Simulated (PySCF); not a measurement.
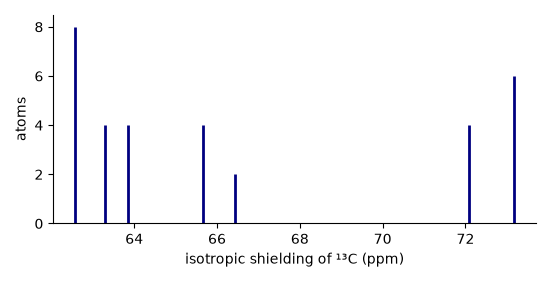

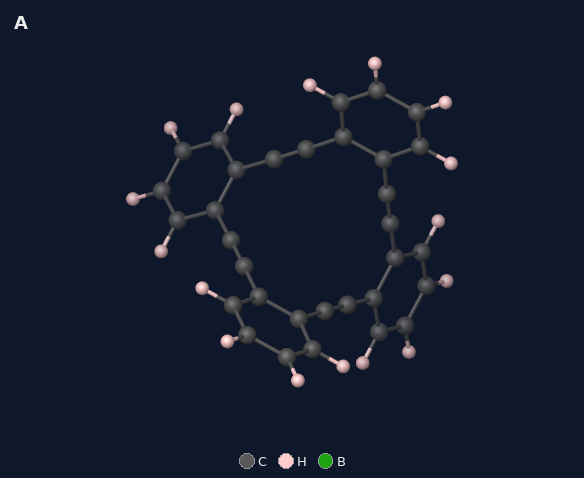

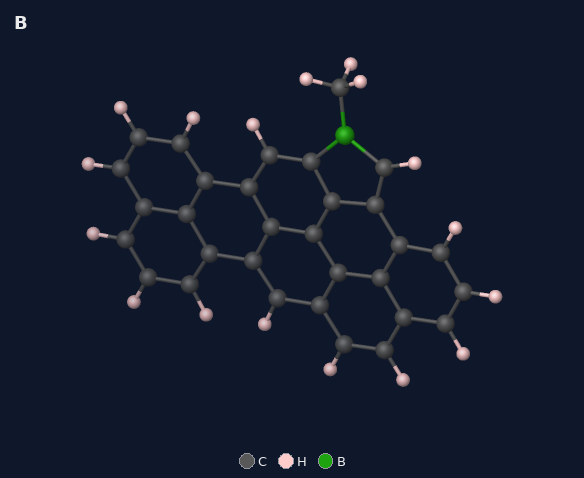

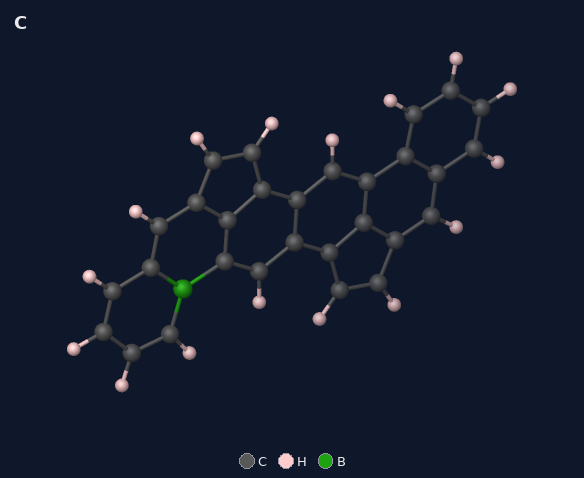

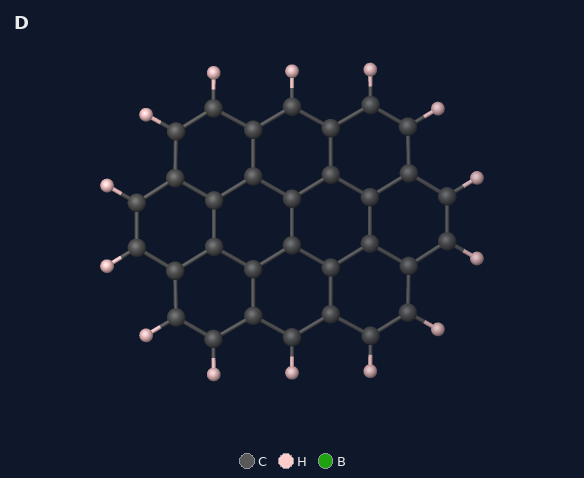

The sticks are computed shieldings of one of the molecules, for one fixed geometry (GFN2-xTB) with near-equal lines merged to their mean. Low shielding means a high chemical shift. Method: GIAO KT3/pcSseg-1 NMR shielding, non-relativistic, gas phase (PySCF 2.14.0).

> Which molecule gives this pattern?

D, `c1cc2ccc3cc4ccc5ccc6ccc7cc8ccc1c1c2c3c2c4c5c6c7c2c81`. Its 32 C atoms give lines at 62.6 (8 atoms), 63.3 (4 atoms), 63.8 (4 atoms), 65.7 (4 atoms), 66.4 (2 atoms), 72.1 (4 atoms), 73.2 (6 atoms) ppm.

The geometry is semi-empirical. Around B such bond lengths and angles can be off by a tenth of an ångström or more and by several degrees, and values that hang on the shape move with them.

Time and hardware: 4 timed runs behind this (KT3/pcSseg-1 NMR shielding; inputs of 46 to 49 atoms) took 88 s to 4.9 min of wall time each, on 2 threads of Arm Neoverse N1 or Intel Xeon at 2.5 GHz. The hosts were shared, so the times are rough.
